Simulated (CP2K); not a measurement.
Single-point calculation of SrCa3Se4

SrCa3Se4 (8 atoms in the cell), computed with DFT, PBE, Gaussian and plane waves, basis DZVP-MOLOPT-SR-GTH, GTH potentials (CP2K 2026.2).

The structure was built on a prototype by a generator; it need not be a known phase. The geometry comes from this level: r2SCAN (a point of a series of volumes). It belongs to a series of runs on one base structure; here: volume -12%.

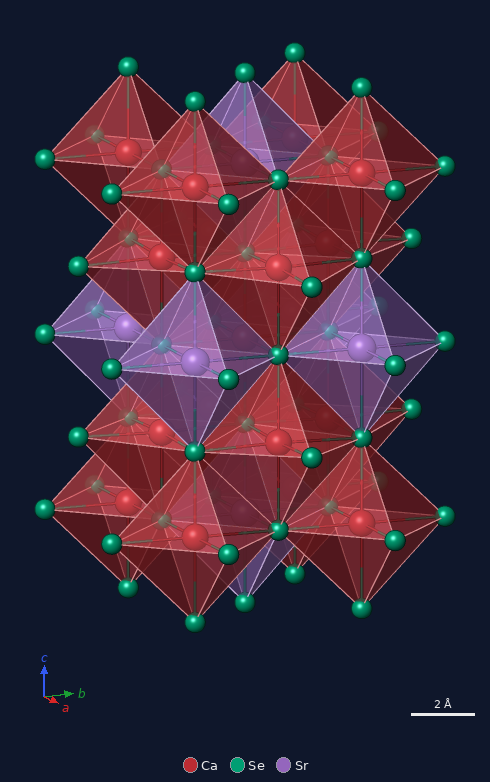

Figure 1. The structure as given in the input (polyhedral view of the cell 2 times as large as that of the calculation, set on its symmetry axes, seen slightly off an axis; polyhedra are completed across the faces of the cell). An atom can appear more than once, as a periodic image.

## Input
```
&GLOBAL
 PROJECT run
 RUN_TYPE ENERGY_FORCE
 PRINT_LEVEL LOW
&END GLOBAL
&FORCE_EVAL
 METHOD QS
 STRESS_TENSOR ANALYTICAL
 &DFT
  BASIS_SET_FILE_NAME BASIS_MOLOPT
  POTENTIAL_FILE_NAME GTH_POTENTIALS
  &QS
   EXTRAPOLATION USE_GUESS
  &END QS
  &MGRID
   CUTOFF 500
   REL_CUTOFF 50
  &END MGRID
  &XC
   &XC_FUNCTIONAL PBE
   &END XC_FUNCTIONAL
  &END XC
  &KPOINTS
   SCHEME MONKHORST-PACK 5 5 5
   SYMMETRY F
   FULL_GRID F
  &END KPOINTS
  &SCF
   ADDED_MOS 14
   EPS_SCF 1e-6
   MAX_SCF 80
   &DIAGONALIZATION
   &END DIAGONALIZATION
   &MIXING
    METHOD BROYDEN_MIXING
    ALPHA 0.3
   &END MIXING
   &SMEAR
    METHOD FERMI_DIRAC
    ELECTRONIC_TEMPERATURE [K] 232
   &END SMEAR
   &PRINT
    &ITERATION_INFO
    &END ITERATION_INFO
   &END PRINT
  &END SCF
 &END DFT
 &SUBSYS
  &CELL
   A 7.06819428 0.00000000 0.00000000
   B 2.33780207 6.67038618 0.00000000
   C -4.70299817 -3.33519309 4.08872420
  &END CELL
  &COORD
   SCALED
   Ca 0.75000000 0.25000000 0.50000000
   Se 0.50000000 0.00000000 0.50000000
   Ca 0.00000000 0.00000000 0.00000000
   Se 0.75624537 0.75624537 0.00000000
   Ca 0.25000000 0.75000000 0.50000000
   Se 0.00000000 0.50000000 0.50000000
   Sr 0.50000000 0.50000000 -0.00000000
   Se 0.24375463 0.24375463 0.00000000
  &END COORD
  &KIND Ca
   BASIS_SET DZVP-MOLOPT-SR-GTH
   POTENTIAL GTH-PBE
  &END KIND
  &KIND Se
   BASIS_SET DZVP-MOLOPT-SR-GTH
   POTENTIAL GTH-PBE
  &END KIND
  &KIND Sr
   BASIS_SET DZVP-MOLOPT-SR-GTH
   POTENTIAL GTH-PBE
  &END KIND
 &END SUBSYS
 &PRINT
  &STRESS_TENSOR
  &END STRESS_TENSOR
  &FORCES
  &END FORCES
 &END PRINT
&END FORCE_EVAL
```

Hardware: 2 threads of Arm Neoverse V2, 24 GiB of memory available, shared host.

Launch command:
```bash
cp2k.psmp -i run.inp
```

## Log
```
u6b9lj

 CP2K| version string:                                       CP2K version 2026.2
 CP2K|            -lib tblite libvori libbqb
 CP2K| Input file name                                                   run.inp

 GLOBAL| Force Environment number                                              1
 GLOBAL| Cholesky decomposition library                                ScaLAPACK
 GLOBAL| Direct generalized diagonalization requested                          F
 GLOBAL| Matrix multiplication library                                 ScaLAPACK

 GENERATE|  Preliminary Number of Bonds generated:                             0
 GENERATE|  Achieved consistency in connectivity generation.

 *******************************************************************************
 *******************************************************************************
 **                                                                           **
 **     #####                         ##              ##                      **
 **    ##   ##            ##          ##              ##                      **
 **   ##     ##                       ##            ######                    **
 **   ##     ##  ##   ##  ##   #####  ##  ##   ####   ##    #####    #####    **
 **   ##     ##  ##   ##  ##  ##      ## ##   ##      ##   ##   ##  ##   ##   **
 **   ##  ## ##  ##   ##  ##  ##      ####     ###    ##   ######   ######    **
 **    ##  ###   ##   ##  ##  ##      ## ##      ##   ##   ##       ##        **
 **     #######   #####   ##   #####  ##  ##  ####    ##    #####   ##        **
 **           ##                                                    ##        **
 **                                                                           **
 **                                                ... make the atoms dance   **
 **                                                                           **
 **                      J. Chem. Phys. 152, 194103 (2020)                    **
 **                                                                           **
 *******************************************************************************

 TOTAL NUMBERS AND MAXIMUM NUMBERS

  Total number of            - Atomic kinds:                                   3
                             - Atoms:                                          8
                             - Shell sets:                                     8
                             - Shells:                                        44
                             - Primitive Cartesian functions:                 40
                             - Cartesian basis functions:                    116
                             - Spherical basis functions:                    108

  Maximum angular momentum of- Orbital basis functions:                        2
                             - Local part of the GTH pseudopotential:          2
                             - Non-local part of the GTH pseudopotential:      4

 SCF PARAMETERS         Density guess:                                    ATOMIC
                        --------------------------------------------------------
                        max_scf:                                              80
                        max_scf_history:                                       0
                        max_diis:                                              4
                        --------------------------------------------------------
                        eps_scf:                                        1.00E-06
                        eps_scf_history:                                0.00E+00
                        eps_diis:                                       1.00E-01
                        eps_eigval:                                     1.00E-05
                        --------------------------------------------------------
                        level_shift [a.u.]:                             0.000000
                        added MOs                                        14    0
                        --------------------------------------------------------
                        Mixing method:                            BROYDEN_MIXING
                                                charge density mixing in g-space
                        --------------------------------------------------------
                        Smear method:                                FERMI_DIRAC
                        Electronic temperature [K]:                        232.0
                        Electronic temperature [a.u.]:                  7.35E-04
                        Accuracy threshold:                             1.00E-10
                        --------------------------------------------------------
                        No outer SCF

 Extrapolation method: initial_guess

 Number of electrons:                                                         64
 Number of occupied orbitals:                                                 32
 Number of molecular orbitals:                                                46

 Number of orbital functions:                                                108
 Number of independent orbital functions:                                    108

 SCF WAVEFUNCTION OPTIMIZATION

  ------------------------------------------------------------------------------
     1 NoMix/Diag. 0.30E+00    1.4     1.89602737      -180.2044426513 -1.80E+02
     2 Broy./Diag. 0.30E+00    1.9     0.05323092      -177.9294346246  2.28E+00
     3 Broy./Diag. 0.30E+00    1.9     0.05779356      -178.7344007710 -8.05E-01
     4 Broy./Diag. 0.30E+00    1.9     0.01109489      -179.1670579464 -4.33E-01
     5 Broy./Diag. 0.30E+00    1.9     0.00111059      -179.2359612645 -6.89E-02
     6 Broy./Diag. 0.30E+00    1.9     0.00173571      -179.1948071488  4.12E-02
     7 Broy./Diag. 0.30E+00    1.9     0.00016695      -179.1803772972  1.44E-02
     8 Broy./Diag. 0.30E+00    1.9     0.00014240      -179.1797508604  6.26E-04
     9 Broy./Diag. 0.30E+00    1.9     0.00001600      -179.1799968341 -2.46E-04
    10 Broy./Diag. 0.30E+00    1.9     0.00000785      -179.1801834595 -1.87E-04
    11 Broy./Diag. 0.30E+00    1.9     0.00000390      -179.1802363156 -5.29E-05
    12 Broy./Diag. 0.30E+00    1.9     0.00000387      -179.1802871106 -5.08E-05
    13 Broy./Diag. 0.30E+00    1.9     0.00000167      -179.1802957544 -8.64E-06
    14 Broy./Diag. 0.30E+00    1.9     0.00000020      -179.1802885309  7.22E-06

  *** SCF run converged in    14 steps ***

  Electronic density on regular grids:        -63.9999999989        0.0000000011
  Core density on regular grids:               63.9999999932       -0.0000000068
  Total charge density on r-space grids:       -0.0000000057
  Total charge density g-space grids:          -0.0000000057

  Overlap energy of the core charge distribution:               0.00000000000031
  Self energy of the core charge distribution:               -355.41603610635718
  Core Hamiltonian energy:                                     82.66756263373311
  Hartree energy:                                             122.17917595231185
  Exchange-correlation energy:                                -28.61099101053980
  Electronic entropic energy:                                  -0.00000000000001
  Fermi energy:                                                 0.22554728084510

  Total energy:                                              -179.18028853085175
  Total energy (extrapolated to T->0):                       -179.18028853085175

 ENERGY| Total FORCE_EVAL ( QS ) energy [hartree]           -179.180281665464207

 FORCES| Atomic forces [hartree/bohr]
 FORCES|   Atom     x               y               z               |f|
 FORCES|      1  1.01557641E-09 -1.44442673E-08  3.60264493E-08   3.88274813E-08
 FORCES|      2 -6.31498517E-09 -4.08591442E-09  5.28206482E-09   9.19097074E-09
 FORCES|      3 -2.04892616E-09 -1.24839338E-09 -1.18570940E-09   2.67628310E-09
 FORCES|      4 -5.30105031E-04 -3.75927691E-04 -2.78111457E-09   6.49871505E-04
 FORCES|      5  3.79139512E-08  5.38945547E-08 -1.23102750E-08   6.70345701E-08
 FORCES|      6 -1.56714367E-08  1.54787160E-08 -3.40039757E-09   2.22878281E-08
 FORCES|      7  4.48294918E-08  2.80219668E-08  1.85772055E-09   5.28995754E-08
 FORCES|      8  5.30045422E-04  3.75850123E-04 -2.34994804E-08   6.49778012E-04
 FORCES| Sum     1.14417738E-10  4.88061486E-11 -1.07422308E-11
 FORCES| Total atomic force                                       1.24855334E-10

 STRESS| Analytical stress tensor [bar]
 STRESS|                        x                   y                   z
 STRESS|      x        9.47116234955E+04   5.76120818296E+02  -4.36840210964E-02
 STRESS|      y        5.76120818296E+02   9.43076653253E+04   2.57267132925E-02
 STRESS|      z       -4.36840210964E-02   2.57267132925E-02   9.38996447138E+04
 STRESS| 1/3 Trace                                             9.43063111782E+04
 STRESS| Determinant                                           8.38683473201E+14

 STRESS| Eigenvectors and eigenvalues of the analytical stress tensor [bar]
 STRESS|                        1                   2                   3
 STRESS| Eigenvalues   9.38991397655E+04   9.38996489504E+04   9.51201448187E+04
 STRESS|      x          -0.576017767791     -0.052750410363      0.815733366607
 STRESS|      y           0.812331483561      0.074421008461      0.578428106436
 STRESS|      z          -0.091220019758      0.995830762583     -0.000017004062
```

## Summary

```tsv
quantity	value
outcome	converged
space group (tolerance 0.01 Å)	I4/mmm (139)
free energy	−4875.7438 eV
pressure	9.43 GPa
largest force (length of the vector)	0.033 eV/Å
wall time	30 s (CPU time 54 s)
peak memory	0.73 GiB
```

## Remarks

The cell is under a pressure of 9.4 GPa at this level, so it is not at its equilibrium volume.
